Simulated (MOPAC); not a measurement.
**BSiNH4 (SMILES B1N[SiH2]1) at PM6-D3**

What is the electrostatic solvation energy at fixed shape (COSMO, dmso) of BSiNH4 at PM6-D3? 

The calculation is run with MOPAC 23.2.5.

7 further runs of the same task are left out: 7 set aside as unsound or not needed.

## Step 1: The system as given

BSiNH4 has 7 atoms, charge 0, and is taken as a singlet. SMILES: `B1N[SiH2]1`. The coordinates come from a GFN2-xTB relaxation.

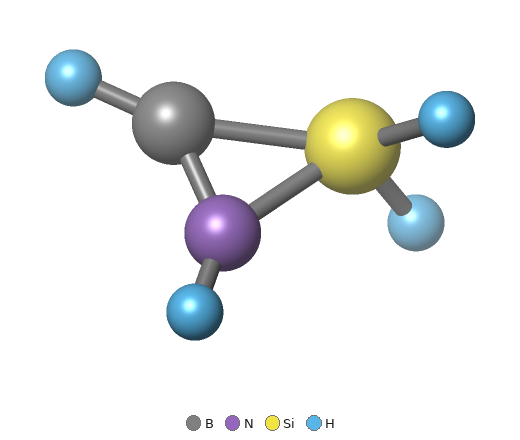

Viewed from a chosen angle; boron grey, nitrogen purple, silicon yellow, hydrogen blue.

## Step 2: The polarisability at PM6-D3

Contents of mol.mop:

```
PM6-D3 STATIC 1SCF AUX(PRECISION=6) T=10M THREADS=1
PM6-D3 polarizability
B1N[SiH2]1
B     0.000000  0    0.000000  0    0.000000  0   0   0   0
N     1.373439  1    0.000000  0    0.000000  0   1   0   0
Si    1.784339  1   72.996870  1    0.000000  0   2   1   0
H     1.161150  1  135.925640  1  179.943420  1   1   2   3
H     1.007069  1  140.532240  1   -0.017240  1   2   1   4
H     1.467547  1  109.988890  1   58.978060  1   3   2   5
H     1.467405  1  107.319370  1  119.409680  1   3   6   2
```

The run is started by

```
$ mopac mol.mop
```

mol.out:

```text
MOPAC v23.2.5
PM6-D3 CALCULATION RESULTS
[...]
           Empirical Formula: H4 N B Si  =     7 atoms
      MOLECULAR POINT GROUP   :   Cs
[...]
     SCF FIELD WAS ACHIEVED
[...]
          FINAL HEAT OF FORMATION =         49.73492 KCAL/MOL =     208.09089 KJ/MOL
          COSMO AREA              =        101.58 SQUARE ANGSTROMS
          COSMO VOLUME            =         89.37 CUBIC ANGSTROMS
          IONIZATION POTENTIAL    =          8.414811 EV
          HOMO LUMO ENERGIES (EV) =         -8.415 -0.497
          NO. OF FILLED LEVELS    =          8
          MOLECULAR WEIGHT        =         56.9338         POINT GROUP:  Cs
[...]
              NET ATOMIC CHARGES AND DIPOLE CONTRIBUTIONS
  ATOM NO.   TYPE          CHARGE      No. of ELECS.   s-Pop       p-Pop       d-Pop
    1          B          -0.109624        3.1096     1.10651     2.00312
    2          N          -0.431086        5.4311     1.50170     3.92939
    3         Si           0.243651        3.7563     1.23126     1.84401     0.68108
    4          H           0.094779        0.9052     0.90522
    5          H           0.236763        0.7632     0.76324
    6          H          -0.017253        1.0173     1.01725
    7          H          -0.017230        1.0172     1.01723
 DIPOLE           X         Y         Z       TOTAL
 POINT-CHG.    -0.011     0.505    -0.001     0.505
 HYBRID         0.842    -0.129    -0.001     0.852
 SUM            0.832     0.376    -0.002     0.913
[...]
          CARTESIAN COORDINATES
    NO.       ATOM         X         Y         Z
     1         B       -1.0014    0.7059    0.0004
     2         N       -0.8223   -0.6558   -0.0003
     3        Si        0.8014    0.0839    0.0001
     4         H       -1.9109    1.4277   -0.0001
     5         H       -1.3557   -1.5101   -0.0012
     6         H        1.5523   -0.3534   -1.1825
     7         H        1.5498   -0.3603    1.1816
 ENERGY OF "REORIENTED" SYSTEM WITHOUT FIELD:       49.73492 Kcal/mol
 APPLIED ELECTRIC FIELD MAGNITUDE:         0.10284 VOLTS PER ANGSTROM
[...]
 * JOB ENDED NORMALLY *
[...]
```

It took 0.1 s on 1 thread of Arm Neoverse V2, shared host.

## Step 3: Energy and forces at PM6-D3 (COSMO dmso)

Contents of run.mop:

```
PM6-D3 1SCF BONDS DISP GRADIENTS EPS=46.8 SINGLET AUX(PRECISION=6) T=10M THREADS=1
BH4NSi

B     -0.986170    -0.541140    -0.259500
N      0.001450     0.222870    -0.831540
Si     0.426000     0.025230     0.890250
H     -1.965010    -1.048370    -0.624000
H      0.260240     0.620960    -1.719650
H      0.524090     1.339040     1.536760
H      1.739390    -0.618580     1.007690
```

The run is started by

```
$ mopac run.mop
```

run.out:

```text
MOPAC v23.2.5
PM6-D3 CALCULATION RESULTS
[...]
           Empirical Formula: H4 N B Si  =     7 atoms
      MOLECULAR POINT GROUP   :   Cs
[...]
     SCF FIELD WAS ACHIEVED
[...]
                              SUM =         46.70778 KCAL/MOL = FINAL HEAT OF FORMATION
          VAN DER WAALS AREA      =        101.58 SQUARE ANGSTROMS
          TOTAL ENERGY            =       -360.34779 EV
          ELECTRONIC ENERGY       =       -295.41806 EV
          CORE-CORE REPULSION     =        -64.92974 EV
          DIELECTRIC ENERGY       =         -0.16447 EV
          COSMO AREA              =        101.58 SQUARE ANGSTROMS
          COSMO VOLUME            =         89.10 CUBIC ANGSTROMS
          GRADIENT NORM           =         65.83569          =       24.88355 PER ATOM
          IONIZATION POTENTIAL    =          8.587189 EV
          HOMO LUMO ENERGIES (EV) =         -8.587 -0.511
          NO. OF FILLED LEVELS    =          8
[...]
                             CARTESIAN COORDINATES
   1    B       -0.986170000    -0.541140000    -0.259500000
   2    N        0.001450000     0.222870000    -0.831540000
   3   Si        0.426000000     0.025230000     0.890250000
   4    H       -1.965010000    -1.048370000    -0.624000000
   5    H        0.260240000     0.620960000    -1.719650000
   6    H        0.524090000     1.339040000     1.536760000
   7    H        1.739390000    -0.618580000     1.007690000
           Empirical Formula: H4 N B Si  =     7 atoms
      MOLECULAR POINT GROUP   :   Cs
[...]
              NET ATOMIC CHARGES AND DIPOLE CONTRIBUTIONS
  ATOM NO.   TYPE          CHARGE      No. of ELECS.   s-Pop       p-Pop       d-Pop
    1          B          -0.210386        3.2104     1.11869     2.09170
    2          N          -0.389191        5.3892     1.49810     3.89109
    3         Si           0.265491        3.7345     1.21819     1.81767     0.69865
    4          H           0.094880        0.9051     0.90512
    5          H           0.266721        0.7333     0.73328
    6          H          -0.014104        1.0141     1.01410
    7          H          -0.013412        1.0134     1.01341
 DIPOLE           X         Y         Z       TOTAL
 POINT-CHG.     0.827     0.429     0.295     0.978
 HYBRID         0.388     0.348    -0.401     0.658
 SUM            1.215     0.777    -0.106     1.446
[...]
 * JOB ENDED NORMALLY *
[...]
```

Wall time 0.04 s (1 thread of Arm Neoverse V2, shared host).

## Step 4: What came out

Level: PM6-D3.

| quantity | value |
| --- | --- |
| gas phase: dipole moment | 0.91 D |
| gas phase: HOMO energy | -8.41 eV |
| gas phase: LUMO energy | -0.50 eV |
| gas phase: HOMO–LUMO gap | 7.92 eV |
| gas phase: heat of formation | 49.7 kcal/mol |
| COSMO, dmso: total energy | -13.24254 Eh |
| COSMO, dmso: dipole moment | 1.45 D |
| COSMO, dmso: HOMO energy | -8.59 eV |
| COSMO, dmso: LUMO energy | -0.51 eV |
| COSMO, dmso: HOMO–LUMO gap | 8.08 eV |
| COSMO, dmso: dispersion energy | -3.05 kJ/mol |
| COSMO, dmso: heat of formation at this unrelaxed shape | 46.7 kcal/mol |
| COSMO, dmso: largest force on an atom | 1.655 eV/Å |
| energy change from gas to solvent at fixed shape | -0.131 eV |

The solvent model (COSMO, dmso) lowers the energy by 0.13 eV (−3.0 kcal/mol) at the same shape. It holds the electrostatic part alone, without cavity or dispersion terms. The largest force (COSMO, dmso) is 1.65 eV/Å: the shape isn't a stationary point for this species at this level.
